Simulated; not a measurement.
## Run report: CH6F2N (charge +1), molecular dynamics (part 3 of 4)

CH6F2N, charge +1; RKS revPBE-D4/STO-3G. It belongs to a series of runs on one base structure; here: dynamics from the start.

Geometry of the input (Å):
```
N  0.0556  0.0955  -1.5996
H  0.3033  -0.3443  -0.5080
H  0.8693  0.6536  -1.9942
H  -0.7928  0.7359  -1.5866
H  -0.1504  -0.6864  -2.2891
F  -1.1907  0.5478  1.1382
C  -0.0720  -0.0482  1.6932
F  0.5864  -0.8532  0.6005
H  0.7049  0.7050  2.0428
H  -0.3134  -0.8057  2.5028
```

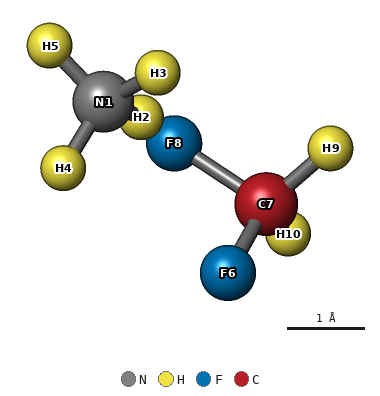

*The geometry at step 59 of the log (ball-and-stick view, seen at a tilt; atoms are numbered from 1 in the order of the input).*

**Trajectory as extended XYZ, continued**
```
10
Properties=species:S:1:pos:R:3:forces:R:3 step=17 time_fs=8.5 energy=-7939.96684 temperature=538.1
N     0.0258    0.1195   -1.5793    1.4462  -0.9283  -0.5225
H     0.1316   -0.3932   -0.4592    0.0730   0.0247  -0.2293
H     0.8656    0.7667   -1.6606    0.1126   0.0463  -0.1217
H    -0.7794    0.7070   -1.8867   -1.1144   0.3885   0.2833
H     0.1619   -0.5971   -2.3782   -0.0901   0.2975   0.7259
F    -1.1780    0.5274    1.1191   -0.7460  -0.0131   0.2364
C    -0.0741   -0.0223    1.7073    2.5964   1.9705  -2.8317
F     0.5755   -0.8879    0.6025   -1.0845  -0.4922   0.3102
H     0.8092    0.7005    1.7744   -0.5074   0.4630   0.5476
H    -0.1645   -0.5278    2.6525   -0.6858  -1.7569   1.6017
10
Properties=species:S:1:pos:R:3:forces:R:3 step=21 time_fs=10.5 energy=-7939.99803 temperature=567.7
N     0.0257    0.1255   -1.5794   -0.2455   1.3411   0.8978
H     0.0937   -0.3843   -0.4603    0.1819  -0.2586  -0.3141
H     0.8976    0.7511   -1.5793   -0.7219   0.4136  -0.3054
H    -0.8606    0.6626   -1.9236    1.0455  -0.2106   0.9142
H     0.2190   -0.5303   -2.3486    0.2726  -1.5599  -1.0101
F    -1.1791    0.5231    1.1154   -0.4985  -0.1658   0.2769
C    -0.0536   -0.0103    1.7039    1.1557   0.8586  -1.6254
F     0.5682   -0.8989    0.6042   -1.1036  -0.1342   0.4035
H     0.7764    0.7503    1.7493    0.1149   0.4896   0.6660
H    -0.1853   -0.5321    2.6843   -0.2011  -0.7738   0.0966
10
Properties=species:S:1:pos:R:3:forces:R:3 step=24 time_fs=12.0 energy=-7939.93041 temperature=503.5
N     0.0255    0.1319   -1.5782   -0.5975   1.1040   0.8927
H     0.0696   -0.3834   -0.4689    0.2613  -0.3918  -0.3021
H     0.9057    0.7490   -1.5256   -1.0186   0.6696  -0.4391
H    -0.9012    0.6259   -1.9303    1.7176  -0.1853   1.0000
H     0.2673   -0.5132   -2.3458    0.2189  -1.5091  -0.9301
F    -1.1806    0.5197    1.1129   -0.2616  -0.2548   0.2894
C    -0.0355    0.0007    1.6976    0.0380  -0.1374  -0.2779
F     0.5613   -0.9074    0.6060   -1.0350   0.1894   0.4608
H     0.7531    0.7997    1.7469    0.3888   0.3105   0.6542
H    -0.2071   -0.5572    2.7148    0.2881   0.2048  -1.3478
10
Properties=species:S:1:pos:R:3:forces:R:3 step=28 time_fs=14.0 energy=-7939.93365 temperature=506.1
N     0.0243    0.1424   -1.5749    0.8518  -1.5541  -0.2414
H     0.0465   -0.3951   -0.4898    0.3528  -0.3853  -0.1412
H     0.8833    0.7695   -1.4691   -0.8616   0.9399  -0.5548
H    -0.9021    0.5734   -1.9079    0.7624   0.4810   0.4322
H     0.3360   -0.5335   -2.3654   -0.4965   0.2262   0.8079
F    -1.1830    0.5146    1.1102    0.0830  -0.3052   0.3029
C    -0.0114    0.0151    1.6885   -0.8252  -0.3676   0.2989
F     0.5502   -0.9183    0.6093   -0.8362   0.5588   0.4630
H     0.7341    0.8734    1.7650    0.2677  -0.3690   0.4736
H    -0.2255   -0.5829    2.7101    0.7018   0.7753  -1.8412
10
Properties=species:S:1:pos:R:3:forces:R:3 step=31 time_fs=15.5 energy=-7939.95237 temperature=524.6
N     0.0246    0.1479   -1.5725    2.3965  -3.0498  -0.2475
H     0.0379   -0.4135   -0.5093    0.4291  -0.2375   0.0710
H     0.8445    0.8077   -1.4403   -0.5485   0.9443  -0.5526
H    -0.8820    0.5445   -1.8791   -0.8267   1.0604  -0.2395
H     0.3771   -0.5477   -2.3649   -0.8364   1.0470   1.3591
F    -1.1848    0.5105    1.1085    0.3080  -0.2657   0.3040
C     0.0051    0.0252    1.6822   -1.1036   0.1018  -0.1655
F     0.5408   -0.9258    0.6123   -0.6249   0.7285   0.3543
H     0.7270    0.9211    1.7908    0.0790  -0.9035   0.2461
H    -0.2228   -0.5844    2.6622    0.7275   0.5744  -1.1293
10
Properties=species:S:1:pos:R:3:forces:R:3 step=35 time_fs=17.5 energy=-7940.04616 temperature=613.8
N     0.0307    0.1482   -1.5697    1.9678  -2.0675   0.6519
H     0.0410   -0.4449   -0.5320    0.5093   0.0948   0.3828
H     0.7753    0.8884   -1.4202   -0.2635   0.4354  -0.4950
H    -0.8831    0.5399   -1.8488   -1.1148   0.6880  -0.4320
H     0.4053   -0.5336   -2.3228   -0.5022   0.7208   0.3763
F    -1.1866    0.5045    1.1069    0.5037  -0.1077   0.2974
C     0.0239    0.0393    1.6728   -1.2381   1.0595  -1.7611
F     0.5271   -0.9345    0.6170   -0.2789   0.7970   0.0638
H     0.7202    0.9541    1.8324    0.0750  -1.1065  -0.0808
H    -0.1962   -0.5710    2.5679    0.3416  -0.5141   0.9967
10
Properties=species:S:1:pos:R:3:forces:R:3 step=38 time_fs=19.0 energy=-7940.00845 temperature=578.0
N     0.0389    0.1447   -1.5666   -0.3436   0.6961   1.8385
H     0.0558   -0.4668   -0.5401    0.5084   0.3554   0.5403
H     0.7161    0.9608   -1.4177   -0.1776  -0.3054  -0.4724
H    -0.9105    0.5541   -1.8365    0.2618  -0.3776  -0.0855
H     0.4135   -0.5049   -2.2803    0.3099  -0.4184  -1.3267
F    -1.1873    0.4998    1.1060    0.5795   0.0597   0.3002
C     0.0355    0.0518    1.6624   -1.5196   1.0946  -2.3983
F     0.5165   -0.9400    0.6206    0.0064   0.7608  -0.2289
H     0.7172    0.9519    1.8623    0.3258  -0.7387  -0.2834
H    -0.1668   -0.5710    2.5165    0.0490  -1.1266   2.1162
10
Properties=species:S:1:pos:R:3:forces:R:3 step=42 time_fs=21.0 energy=-7939.95245 temperature=524.5
N     0.0486    0.1420   -1.5578   -1.8808   2.4388   2.0913
H     0.0923   -0.4836   -0.5332    0.4120   0.5595   0.5054
H     0.6321    1.0448   -1.4299    0.1350  -1.0397  -0.3986
H    -0.9361    0.5580   -1.8223    1.1687  -1.2974   0.1329
H     0.4361   -0.4815   -2.2700    0.6378  -0.6488  -1.9356
F    -1.1871    0.4937    1.1054    0.6106   0.3004   0.3122
C     0.0463    0.0708    1.6425   -2.3263  -0.9901  -0.5724
F     0.5024   -0.9459    0.6249    0.3569   0.6593  -0.6066
H     0.7258    0.9272    1.8924    0.7695   0.1071  -0.4715
H    -0.1250   -0.6037    2.5126    0.1166  -0.0891   0.9429
10
Properties=species:S:1:pos:R:3:forces:R:3 step=45 time_fs=22.5 energy=-7939.97854 temperature=548.6
N     0.0528    0.1440   -1.5476   -0.8360   1.0446   0.5182
H     0.1302   -0.4827   -0.5153    0.2867   0.5563   0.2814
H     0.5719    1.0838   -1.4492    0.5669  -0.9529  -0.2687
H    -0.9289    0.5309   -1.8090    0.5373  -1.2796   0.0173
H     0.4675   -0.4787   -2.3080   -0.1720   0.6477  -0.3156
F    -1.1862    0.4895    1.1054    0.5476   0.4787   0.3090
C     0.0498    0.0834    1.6260   -2.3708  -2.4461   1.2949
F     0.4922   -0.9495    0.6274    0.5624   0.5583  -0.7955
H     0.7501    0.9091    1.9033    0.7532   0.3961  -0.6480
H    -0.0912   -0.6333    2.5365    0.1247   0.9970  -0.3930
10
Properties=species:S:1:pos:R:3:forces:R:3 step=49 time_fs=24.5 energy=-7939.92370 temperature=497.6
N     0.0570    0.1486   -1.5331    1.3331  -0.9277  -0.9352
H     0.1898   -0.4636   -0.4835    0.0871   0.3667  -0.1405
H     0.5119    1.1068   -1.4834    0.9452  -0.2386  -0.0824
H    -0.9079    0.4543   -1.7919   -1.2204  -0.6951  -0.2764
H     0.5016   -0.4515   -2.3643   -0.8989   1.4635   1.3769
F    -1.1841    0.4848    1.1059    0.2867   0.7023   0.2658
C     0.0481    0.0935    1.6079   -1.2130  -2.6080   2.7631
F     0.4797   -0.9533    0.6293    0.7563   0.3820  -0.9156
H     0.8049    0.8964    1.8950    0.0479   0.0739  -0.9969
H    -0.0429   -0.6387    2.5543   -0.1238   1.4809  -1.0588
10
Properties=species:S:1:pos:R:3:forces:R:3 step=52 time_fs=26.0 energy=-7940.02780 temperature=597.4
N     0.0620    0.1509   -1.5236    1.5655  -0.9044  -1.0929
H     0.2370   -0.4397   -0.4621   -0.0556   0.1321  -0.4059
H     0.4893    1.1162   -1.5116    0.7308   0.1665   0.0285
H    -0.9172    0.3777   -1.7849   -1.4060  -0.4043  -0.1535
H     0.5067   -0.3969   -2.3767   -0.6918   0.9230   1.3543
F    -1.1821    0.4822    1.1066   -0.0098   0.8444   0.2178
C     0.0441    0.0957    1.5998   -0.0466  -1.8527   2.7612
F     0.4713   -0.9556    0.6295    0.8508   0.2232  -0.9253
H     0.8489    0.8896    1.8647   -0.5629  -0.2191  -1.1465
H    -0.0093   -0.6071    2.5431   -0.3745   1.0912  -0.6377
10
Properties=species:S:1:pos:R:3:forces:R:3 step=56 time_fs=28.0 energy=-7940.13420 temperature=698.3
N     0.0719    0.1523   -1.5133   -0.7130   0.8889  -0.1843
H     0.2978   -0.4045   -0.4474   -0.2014  -0.2143  -0.5123
H     0.4806    1.1335   -1.5475   -0.0921   0.1244   0.2501
H    -0.9681    0.2624   -1.7779    0.5208  -0.1209   0.5216
H     0.4948   -0.2995   -2.3550    0.5018  -0.8439  -0.4966
F    -1.1795    0.4803    1.1080   -0.4054   0.9631   0.1765
C     0.0388    0.0937    1.5962    0.9898  -0.3414   1.0108
F     0.4616   -0.9583    0.6282    0.8999  -0.0050  -0.8437
H     0.8880    0.8735    1.7866   -0.9144  -0.2233  -0.9853
H     0.0225   -0.5331    2.5129   -0.5859  -0.2275   1.0632
10
Properties=species:S:1:pos:R:3:forces:R:3 step=59 time_fs=29.5 energy=-7940.01734 temperature=588.7
N     0.0784    0.1545   -1.5061   -1.8917   1.6777   0.3248
H     0.3387   -0.3826   -0.4488   -0.2756  -0.4198  -0.3882
H     0.4738    1.1498   -1.5686   -0.6671  -0.0301   0.4606
H    -0.9986    0.1726   -1.7615    1.6013   0.2884   0.7954
H     0.4953   -0.2429   -2.3460    1.1573  -1.7240  -1.6115
F    -1.1781    0.4801    1.1093   -0.6364   0.9786   0.1687
C     0.0367    0.0912    1.5960    1.1089   0.3130  -0.5051
F     0.4555   -0.9604    0.6261    0.8756  -0.2004  -0.7004
H     0.8955    0.8560    1.7031   -0.7295   0.0692  -0.6265
H     0.0322   -0.4798    2.5125   -0.5428  -0.9527   2.0822
10
Properties=species:S:1:pos:R:3:forces:R:3 step=63 time_fs=31.5 energy=-7940.12910 temperature=693.6
N     0.0831    0.1612   -1.4964   -0.4199   0.5327  -1.5237
H     0.3839   -0.3676   -0.4627   -0.3238  -0.4985  -0.0930
H     0.4418    1.1708   -1.5810   -0.9825  -0.0111   0.5686
H    -0.9880    0.0638   -1.7141    1.2489   0.7398   0.5578
H     0.5300   -0.2207   -2.3791    0.2839  -0.9614   0.1337
F    -1.1773    0.4815    1.1113   -0.8336   0.8842   0.1807
C     0.0368    0.0884    1.5946    0.6411  -0.4357  -0.1566
F     0.4490   -0.9635    0.6220    0.7858  -0.5421  -0.4195
H     0.8832    0.8368    1.5727   -0.1406   0.5808  -0.0145
H     0.0280   -0.4370    2.5753   -0.2595  -0.2887   0.7665
10
Properties=species:S:1:pos:R:3:forces:R:3 step=66 time_fs=33.0 energy=-7940.10429 temperature=670.4
N     0.0857    0.1673   -1.4915    1.6861  -0.5619  -2.5735
H     0.4097   -0.3686   -0.4762   -0.3196  -0.3583   0.0933
H     0.3940    1.1862   -1.5765   -0.8934   0.1343   0.4850
H    -0.9488   -0.0006   -1.6642   -0.1734   0.7230   0.0944
H     0.5657   -0.2302   -2.4056   -0.5658  -0.0800   1.5964
F    -1.1778    0.4838    1.1130   -0.8901   0.7237   0.2235
C     0.0384    0.0855    1.5932    0.3269  -0.8350   0.7351
F     0.4451   -0.9665    0.6184    0.7046  -0.8450  -0.1980
H     0.8689    0.8355    1.4732    0.0983   0.6724   0.4516
H     0.0177   -0.4140    2.6449    0.0263   0.4268  -0.9079
10
Properties=species:S:1:pos:R:3:forces:R:3 step=70 time_fs=35.0 energy=-7939.97655 temperature=548.5
N     0.0933    0.1741   -1.4908    2.7812  -1.0798  -1.9953
H     0.4337   -0.3806   -0.4907   -0.2733   0.0263   0.2365
H     0.3016    1.2116   -1.5548   -0.5324   0.1768   0.2816
H    -0.9071   -0.0637   -1.5959   -1.5231   0.3809  -0.3594
H     0.5943   -0.2446   -2.3891   -0.7846   0.4550   1.5928
F    -1.1800    0.4880    1.1157   -0.8506   0.4284   0.3242
C     0.0414    0.0797    1.5932    0.3413  -0.0098   0.6585
F     0.4412   -0.9721    0.6133    0.6110  -1.1890   0.0842
H     0.8517    0.8542    1.3575   -0.1098   0.1985   1.0771
H     0.0058   -0.3692    2.7055    0.3404   0.6128  -1.9002
10
Properties=species:S:1:pos:R:3:forces:R:3 step=73 time_fs=36.5 energy=-7939.98914 temperature=558.4
N     0.1037    0.1774   -1.4940    0.7458  -0.7044  -0.1624
H     0.4447   -0.3897   -0.4960   -0.2360   0.3258   0.2812
H     0.2182    1.2345   -1.5311   -0.1590  -0.1743   0.0923
H    -0.9091   -0.1003   -1.5525   -0.6127   0.3945  -0.4702
H     0.5973   -0.2457   -2.3379   -0.0964   0.1815   0.0369
F    -1.1829    0.4919    1.1182   -0.7633   0.1952   0.4001
C     0.0444    0.0752    1.5945    0.3745   1.0730  -0.3937
F     0.4391   -0.9778    0.6095    0.5574  -1.3046   0.2994
H     0.8368    0.8744    1.2963   -0.2803  -0.2435   1.4383
H     0.0047   -0.3210    2.7061    0.4701   0.2569  -1.5221
10
Properties=species:S:1:pos:R:3:forces:R:3 step=77 time_fs=38.5 energy=-7939.81588 temperature=393.0
N     0.1185    0.1804   -1.4978   -2.8100   0.3220   2.7252
H     0.4516   -0.3906   -0.4938   -0.1854   0.5300   0.2475
H     0.1037    1.2569   -1.4973    0.4724  -0.7887  -0.2122
H    -0.9261   -0.1353   -1.5110    1.0394   0.4955  -0.6545
H     0.6030   -0.2444   -2.2777    1.1207  -0.5227  -2.3506
F    -1.1880    0.4972    1.1222   -0.6237  -0.0665   0.4530
C     0.0494    0.0725    1.5945    0.1107   2.2375  -2.6469
F     0.4373   -0.9877    0.6050    0.4945  -1.1679   0.5794
H     0.8082    0.8929    1.2627   -0.1019  -0.4296   1.4982
H     0.0188   -0.2509    2.6627    0.4832  -0.6096   0.3609
10
Properties=species:S:1:pos:R:3:forces:R:3 step=80 time_fs=40.0 energy=-7939.76973 temperature=348.1
N     0.1252    0.1829   -1.4964   -2.8442  -0.1641   2.2764
H     0.4520   -0.3785   -0.4859   -0.1014   0.4586   0.1575
H     0.0282    1.2559   -1.4765    0.8984  -0.7132  -0.4001
H    -0.9176   -0.1496   -1.4959    1.1413   0.2681  -0.7867
H     0.6306   -0.2532   -2.2828    0.5620   0.1156  -1.5537
F    -1.1926    0.5012    1.1258   -0.5024  -0.2010   0.4466
C     0.0534    0.0749    1.5895   -0.3704   2.2859  -3.6459
F     0.4366   -0.9967    0.6024    0.4424  -0.8216   0.7412
H     0.7842    0.8967    1.2748    0.3685  -0.1188   1.1335
H     0.0414   -0.2116    2.6345    0.4059  -1.1095   1.6311
10
Properties=species:S:1:pos:R:3:forces:R:3 step=84 time_fs=42.0 energy=-7939.83277 temperature=408.0
N     0.1282    0.1855   -1.4898   -0.3685  -1.3936   0.0188
H     0.4497   -0.3484   -0.4706    0.0596   0.0797   0.0204
H    -0.0420    1.2341   -1.4624    1.1240   0.1444  -0.4768
H    -0.8735   -0.1622   -1.5022   -0.2116  -0.4367  -0.8382
H     0.6804   -0.2563   -2.3320   -0.9002   1.3582   0.8636
F    -1.1997    0.5062    1.1313   -0.2654  -0.2902   0.3929
C     0.0574    0.0841    1.5733   -1.0416   0.9625  -1.7027
F     0.4364   -1.0101    0.6003    0.3660  -0.0774   0.8029
H     0.7668    0.9006    1.3260    1.0713   0.5960   0.3313
H     0.0845   -0.1949    2.6459    0.1666  -0.9430   0.5878
10
Properties=species:S:1:pos:R:3:forces:R:3 step=87 time_fs=43.5 energy=-7939.84127 temperature=417.5
N     0.1292    0.1852   -1.4843    0.8823  -1.4349  -0.7711
H     0.4491   -0.3231   -0.4582    0.1398  -0.3085  -0.0708
H    -0.0670    1.2191   -1.4635    1.0191   0.6692  -0.4098
H    -0.8423   -0.1808   -1.5277   -1.1584  -0.8310  -0.7763
H     0.6994   -0.2281   -2.3539   -1.1402   1.4532   1.5389
F    -1.2054    0.5095    1.1361   -0.0334  -0.2953   0.3378
C     0.0585    0.0933    1.5571   -0.8522   0.1230   0.5077
F     0.4368   -1.0203    0.5997    0.3091   0.5709   0.7432
H     0.7784    0.9161    1.3748    0.9871   0.5903  -0.1262
H     0.1214   -0.2065    2.6718   -0.1531  -0.5369  -0.9732
10
Properties=species:S:1:pos:R:3:forces:R:3 step=91 time_fs=45.5 energy=-7939.96671 temperature=536.9
N     0.1322    0.1816   -1.4787   -0.5977  -0.5509  -0.2488
H     0.4529   -0.3009   -0.4444    0.1283  -0.7567  -0.1766
H    -0.0675    1.2198   -1.4779    0.6705   0.3726  -0.1717
H    -0.8350   -0.2309   -1.5867   -0.3495  -0.2879  -0.4373
H     0.6905   -0.1454   -2.3360   -0.0710   0.5408   0.4682
F    -1.2130    0.5134    1.1429    0.2642  -0.2405   0.2666
C     0.0579    0.1060    1.5372    0.3184   0.0901   2.0213
F     0.4378   -1.0327    0.6003    0.2475   1.3161   0.5757
H     0.8228    0.9527    1.4348   -0.0538  -0.3180  -0.4937
H     0.1643   -0.2390    2.6724   -0.5570  -0.1655  -1.8038
10
Properties=species:S:1:pos:R:3:forces:R:3 step=94 time_fs=47.0 energy=-7939.95009 temperature=521.9
N     0.1337    0.1778   -1.4750   -2.6551   0.2666   0.7709
H     0.4589   -0.3022   -0.4383    0.0507  -0.9243  -0.2274
H    -0.0504    1.2303   -1.4934    0.2987  -0.2107   0.1420
H    -0.8404   -0.2769   -1.6426    0.7787   0.4980  -0.0279
H     0.6802   -0.0678   -2.3091    1.3168  -0.4082  -1.2407
F    -1.2184    0.5160    1.1484    0.4507  -0.1763   0.2248
C     0.0578    0.1157    1.5263    0.9915   0.2306   1.9917
F     0.4389   -1.0404    0.6015    0.2266   1.6848   0.3857
H     0.8573    0.9746    1.4683   -0.7557  -0.8581  -0.7038
H     0.1835   -0.2686    2.6301   -0.7029  -0.1023  -1.3152
10
Properties=species:S:1:pos:R:3:forces:R:3 step=98 time_fs=49.0 energy=-7939.93595 temperature=508.0
N     0.1294    0.1732   -1.4686   -2.1232   0.2950  -0.3548
H     0.4681   -0.3343   -0.4376   -0.1055  -0.8245  -0.2393
H    -0.0193    1.2368   -1.5080   -0.3016  -0.4584   0.5974
H    -0.8217   -0.3205   -1.7172    1.0427   0.9860   0.2917
H     0.7094    0.0220   -2.3122    1.2623  -0.7554  -0.8621
F    -1.2247    0.5192    1.1562    0.6700  -0.0838   0.1798
C     0.0605    0.1293    1.5168    0.8453   0.2005   0.5939
F     0.4408   -1.0477    0.6037    0.2466   1.8520   0.0573
H     0.8781    0.9757    1.4890   -0.9406  -0.8171  -0.8202
H     0.1860   -0.3125    2.5363   -0.5959  -0.3942   0.5562
```

Time and hardware: the revPBE-D4/STO-3G dynamics run behind this (10 atoms in its input) took 2.4 min of wall time on one thread of Arm Neoverse V1, with a peak memory of 0.078 GiB. Launch command: `dft run input.yaml --threads 1 --pin off --max-ram 2048MiB --backend cpu --events-out ev --progress --plain --runs-dir out`. The host was shared, and the program was a development build.
